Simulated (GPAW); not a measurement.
# OH/Hf(0001): simulated STM images, part 2 of 2

Wanted: filled- and empty-state images of OH/Hf(0001), with its work function.

GPAW 26.7.0; GPAW, PAW setups; slab in vacuum, relaxation (the session's first sound run).

So far, upper work function (eV): step 2 (relaxation) 1.52.

**3. Plane waves, PBE (continued)**

The electrostatic potential energy of an electron (without an applied field's), less the Fermi level, planar mean oscillates, so the rows of the table below give means over windows of 2.61 Å about each position, cut where the curve ends. Its maxima inside the range that stand out by 2 % of the span (Å: eV): 2.7: 4.35, 10.2: -0.425, 12.8: -0.402, 15.4: -0.748, 18.0: 0.813, 19.2: 1.21. Its minima: 9.0: -22.8, 11.5: -22.6, 14.1: -22.6, 16.6: -23.0, 18.5: -6.73, 19.6: -0.131.

Table of electrostatic potential energy of an electron (without an applied field's), less the Fermi level, planar mean by z; means over each step:

| z (Å) | electrostatic potential energy of an electron (without an applied field's), less the Fermi level, planar mean (eV) |
| --- | --- |
| 1.30 | 4.24 |
| 3.92 | 4.34 |
| 6.53 | 3.53 |
| 9.14 | -9.69 |
| 11.75 | -9.51 |
| 14.36 | -9.64 |
| 16.97 | -9.70 |
| 19.58 | -0.466 |
| 22.19 | 1.50 |
| 24.80 | 1.52 |
| 27.41 | 1.53 |

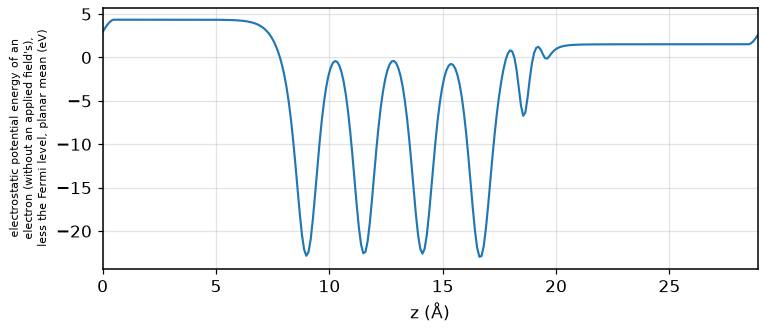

Electrostatic potential energy of an electron (without an applied field's), less the Fermi level, planar mean against z.

The pseudo valence density, planar mean oscillates, so the rows of the table below give means over windows of 2.51 Å about each position, cut where the curve ends. Its maxima inside the range that stand out by 2 % of the span (Å: e/Å³): 9.1: 1.15, 11.6: 1.16, 14.1: 1.18, 16.6: 1.19, 18.5: 0.817. Its minima: 10.2: 0.193, 12.8: 0.183, 15.5: 0.184, 17.6: 0.187.

Pseudo valence density, planar mean against z; means over each step:

| z (Å) | pseudo valence density, planar mean (e/Å³) |
| --- | --- |
| 3.76 | 4.8e-5 |
| 6.27 | 0.0110 |
| 8.79 | 0.510 |
| 11.29 | 0.537 |
| 13.80 | 0.535 |
| 16.31 | 0.528 |
| 18.82 | 0.348 |
| 21.33 | 0.00303 |
| 23.84 | 1.1e-5 |

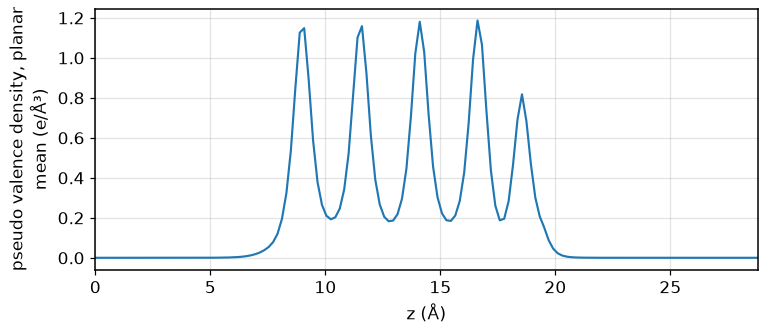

Pseudo valence density, planar mean, plotted against z.

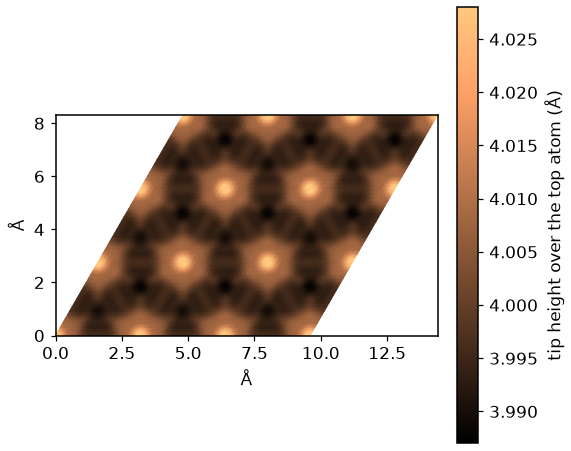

Tip height over the top atom over a1 and a2. Sample bias -0.5 V, constant current at the mean current 4.0 Å over the top atom. The cell is repeated, with its origin at the lower left corner.

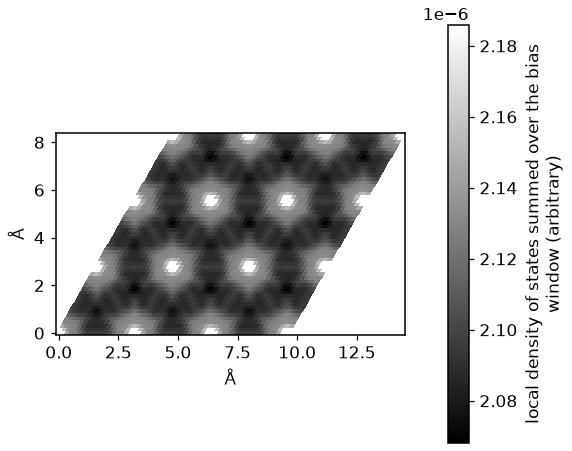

Local density of states summed over the bias window over a1 and a2. Sample bias -0.5 V, constant height 4.0 Å over the top atom. The cell is repeated, with its origin at the lower left corner.

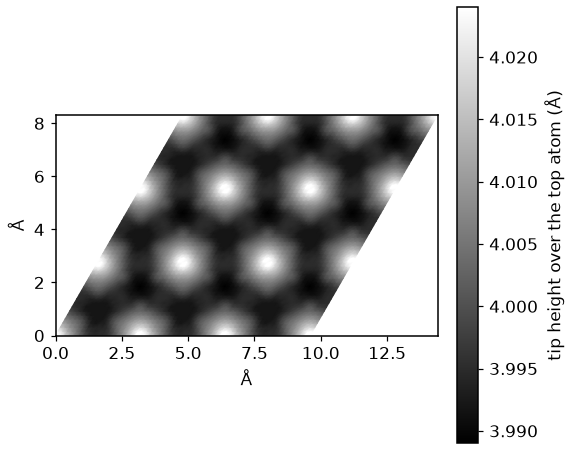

Tip height over the top atom over a1 and a2. Sample bias 0.5 V, constant current at the mean current 4.0 Å over the top atom. The cell is repeated, with its origin at the lower left corner.

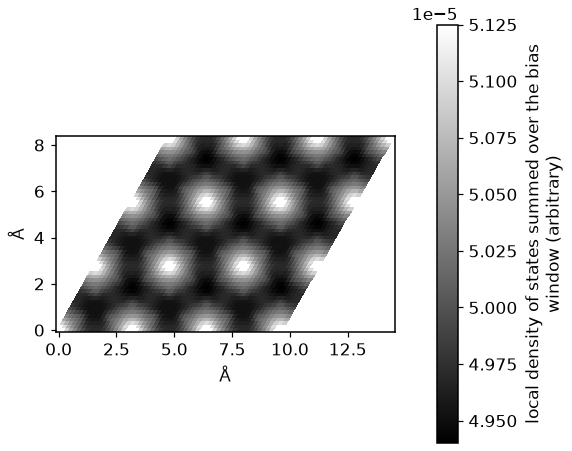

Local density of states summed over the bias window over a1 and a2. Sample bias 0.5 V, constant height 4.0 Å over the top atom. The cell is repeated, with its origin at the lower left corner.

Force by atom:

| atom | x (eV/Å) | y (eV/Å) | z (eV/Å) | size |
| --- | --- | --- | --- | --- |
| Hf1 | 0.000 | 0.000 | 0.563 | 0.563 |
| Hf2 | 0.000 | 0.000 | -0.610 | 0.610 |
| Hf3 | 0.000 | 0.000 | 0.000 | 0.000 |
| Hf4 | 0.000 | 0.000 | 0.000 | 0.000 |
| O5 | 0.000 | 0.000 | -0.008 | 0.008 |
| H6 | 0.000 | 0.000 | 0.010 | 0.010 |

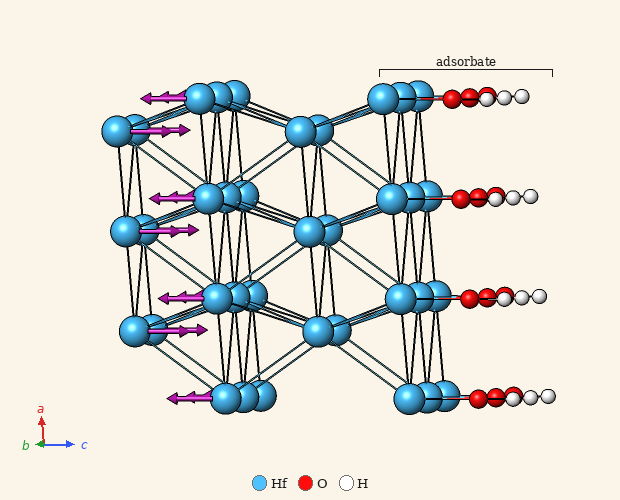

Force as arrows, the longest 0.610 eV/Å. 3×2×1 cells are drawn. Some periodic images of atoms are drawn too.

The potential is flat to 3.0e-4 eV/Å where it is read, so the vacuum is wide enough.

**4. Results**

| Property | Result |
| --- | --- |
| work function, upper and lower face | 1.517 and 4.345 eV |
| dipole along the normal | 0.138 e Å |
| corrugation at -0.5 V | 0.0499 Å as printed, 0.028 Å or less without short-wave noise |
| corrugation at 0.5 V | 0.0377 Å |

**Reading.** At -0.5 V GPAW's map carries short-wave noise, which can't be real at this height: without waves under 1.5 Å it spans 0.028 Å against 0.050 Å printed. The reading below uses the filtered value, which may still be too high. In GPAW's constant-current maps the tip height varies by under 0.05 Å at every bias shown (0.038 Å at most), which is near the numerical ripple of the maps: an s-wave tip would see an almost flat surface. Negative sample bias images filled states, positive bias empty ones. The two faces differ by 2.8 eV, the step that the slab's dipole makes (e p/(ε0 A) gives 2.8 eV), so the dipole layer is needed. The images are of Tersoff-Hamann type: an s-wave tip, no tip-sample forces, heights closer than in a microscope. The cell of 8.87 Å² holds one OH, started on one chosen site; other sites and coverages weren't tried. The in-plane lattice was kept as typed, which isn't the functional's own and leaves some strain; spin-orbit coupling and temperature are left out.

What the underlying runs cost (GPAW, PBE, Hf4HO, 6 atoms, k-mesh 11×11, cutoff 500 eV), all on 1 thread of Arm Neoverse V1, shared host:

| run | wall time |
| --- | --- |
| relaxation | 75 min |
| whole script | 10 min |

[Hosts, paths, dates, database ids (printed as entryN), source tags and the programs' standing remarks are cut or masked in the printed files.]
